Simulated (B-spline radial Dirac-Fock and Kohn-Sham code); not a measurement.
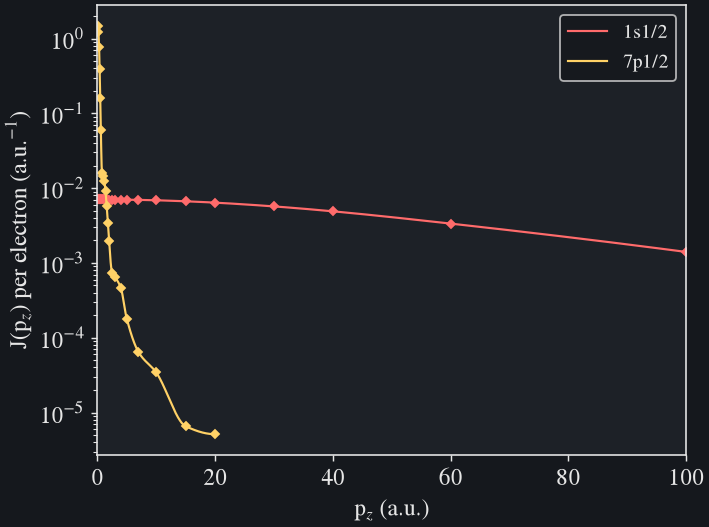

Compton profiles of the subshells 1s1/2 and 7p1/2, per electron. It refers to atomic Am ([Rn] 5f7 7s1 7p1), which is not the ground configuration. Computed with a radial B-spline solver: the impulse approximation on Dirac–Fock orbitals (average of configuration). Open shells are averaged over j.

> Which of the subshells shown has the highest J(0), and what does that say?

7p1/2, J(0) = 1.50 a.u.⁻¹. J(0) is half the mean of 1/p, so of those shown it has the most weight at low momentum.

> Which of them has the largest mean momentum?

1s1/2, ⟨p⟩ = 119 a.u.
